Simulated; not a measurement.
**Single-point calculation of AlNF (part 1 of 2)**

- system: AlNF (slab, 3 atoms in the cell)
- method: DFT PBE+D3(BJ), scalar-relativistic, plane waves, PAW, spin-polarised

Figures and captions count atoms from 1; the log counts them from 0 in places.

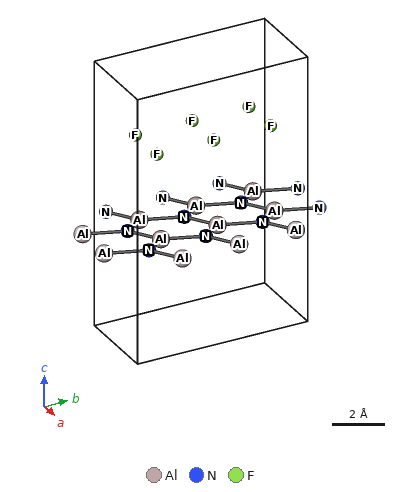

*The structure as given in the input (ball-and-stick view of the 2 × 3 repeat of the cell, with the vacuum cut short, seen slightly off an axis; neighbours outside the cell are drawn fainter).*

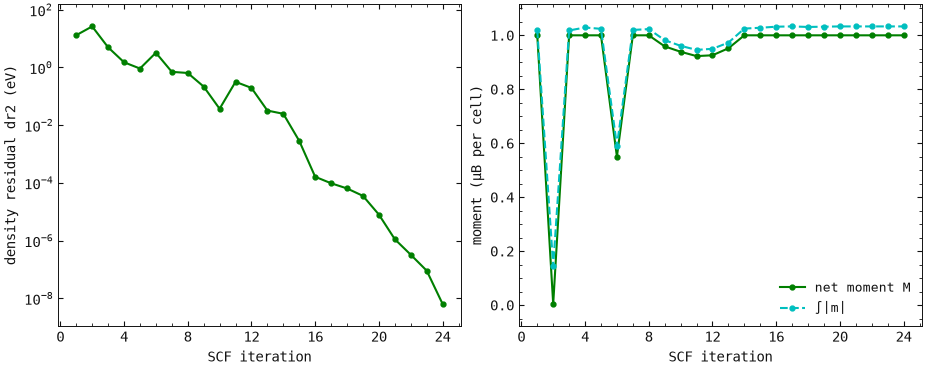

*Convergence of the self-consistent field: density residual dr2 and magnetic moment against the SCF iteration.*

The residual falls unevenly and jumps up by a factor of two or more 3 times on the way down. The net moment starts and ends at 1.0 μB per cell, with excursions between 0.0 and 1.0 on the way.

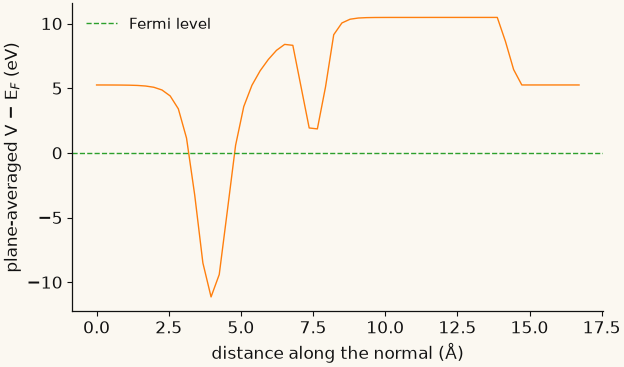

*Plane average of the electrostatic potential energy of an electron across the cell, from the Fermi level.*

The vacuum level lies 10.47 eV above the Fermi level on the upper side and 5.25 eV on the lower.

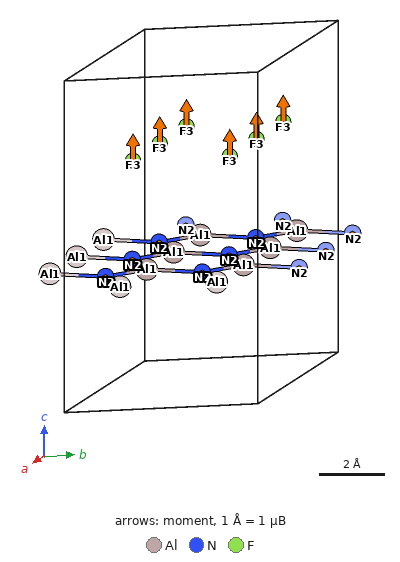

*Magnetic moments of the sites as orange arrows (ball-and-stick view of the 3 × 2 repeat of the cell, with the vacuum cut short, seen slightly off an axis; neighbours outside the cell are drawn fainter; atoms are numbered from 1 in the order of the input); small moments hardly show. The run is collinear, so the axis drawn is arbitrary.*

Site moments: F3 (0.87 μB); N2 (0.09 μB). They are counted near the atoms and needn't add up to the moment of the cell.

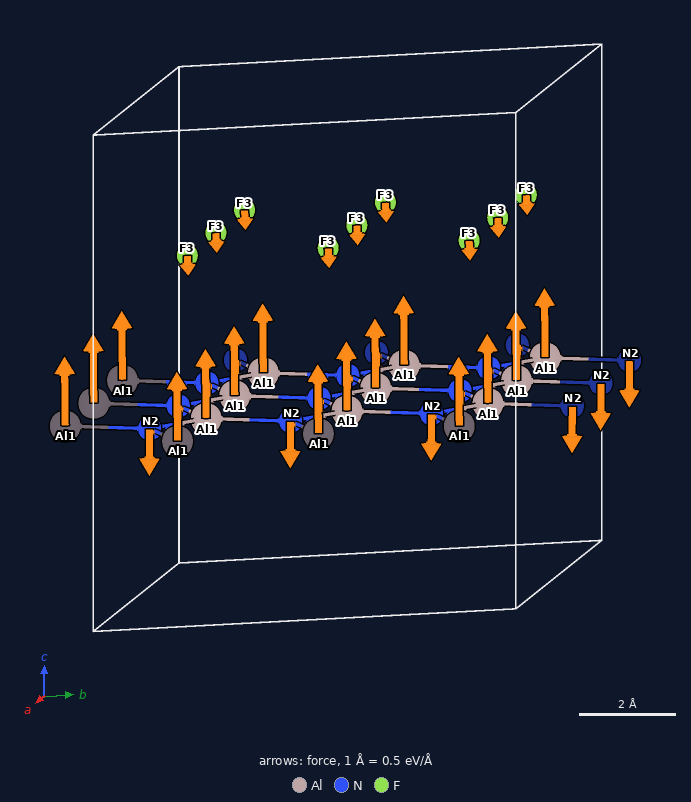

*Forces on the atoms as orange arrows (ball-and-stick view of the 3 × 3 repeat of the cell, with the vacuum cut short, seen slightly off an axis; neighbours outside the cell are drawn fainter; atoms are numbered from 1 in the order of the input).*

The largest act on Al1 (0.77 eV/Å); N2 (0.53 eV/Å); F3 (0.24 eV/Å). The geometry is not a stationary point of this energy.

The input that produced these results follows, with the program's output.

### The input
```yaml
crystal:
  lattice:
    - [3.1214342925, 0.0, 0.0]
    - [-1.5607171463, 2.7032413935, 0.0]
    - [0.0, 0.0, 17.0]
  atoms:
    - { symbol: Al, position: [0.3333333333, 0.6666666667, 0.2352941176] }
    - { symbol: "N", position: [0.6666666667, 0.3333333333, 0.2352941176] }
    - { symbol: F, position: [0.4444444444, 0.5555555556, 0.4429411765], spin: 1.0 }
basis:
  ecutwfc: 420
kpoints:
  mp_grid: { grid: [9, 9, 1] }
hamiltonian:
  xc: pbe
  dispersion: d3bj
scf:
  occupations: { method: gaussian, width: 0.05 }
output:
  forces: true
  eigenvalues: true
  populations: true
magnetization:
  spin_polarized: true
efield:
  axis: 3
  dipole_correction: true
  ramp_width: 0.04
```

Launch command:
```bash
dft run input.yaml --threads 1 --pin off --max-ram 3072MiB --backend cpu --events-out ev --progress --plain --runs-dir out
```

### Log
```
Engine: dft, aarch64-unknown-linux-gnu
Pseudopotentials: kind: paw
Pseudopotential: Al, paw, valence charge 3, recommended cutoff 420 eV (normal), Al.paw
Pseudopotential: N, paw, valence charge 5, recommended cutoff 420 eV (normal), N.paw
Pseudopotential: F, paw, valence charge 7, recommended cutoff 420 eV (normal), F.paw
Functional definition: PBE
  parameter kappa = 0.804
  parameter beta = 0.06672455060314922
  exchange = pbe_x(kappa = kappa, mu = beta*pi^2/3)
  correlation = pbe_c(beta = beta)
Crystal: 3 atoms, lattice volume = 143.446 Å³
Basis set: ecut = 420 eV, 2817 PW (Γ), exchange–correlation on 48×48×240 points (8 copies of the dense FFT grid, shifted against one another)
Bands: 12, of which v1, the nominal top of the filled ones, is band 8 counted from 1 (7 counted from 0)
Symmetry: 2 space group operations
k-points: 25 of 81 (time reversal used)
Non-local potential: Al, projectors of the file, l = 0: 2, l = 1: 2, l = 2: 1
Non-local potential: N, projectors of the file, l = 0: 2, l = 1: 2, l = 2: 1
Non-local potential: F, projectors of the file, l = 0: 2, l = 1: 2, l = 2: 1
PAW form: soft (Blöchl's): semilocal exchange-correlation on the pseudo side does not see the compensation charge
PAW one-centre angular grid: Al, 110 points (default); XC on 64 Gauss nodes
PAW one-centre angular grid: N, 110 points (default); XC on 64 Gauss nodes
PAW one-centre angular grid: F, 110 points (default); XC on 64 Gauss nodes
Starting moments: Σ|m| = 1 μB on 1 of 3 sites
Initial wavefunctions: pseudopotential atomic-orbital guess
Functional: x = pbe(κ = 0.804, μ = 0.2195149727645171), c = pbe(β = 0.06672455060314922)
```

Timing: the PBE+D3(BJ) single point behind this (3 atoms in its input) took 21 s (wall time) on one thread of Arm Neoverse V1. The host was shared, and the program was a development build.
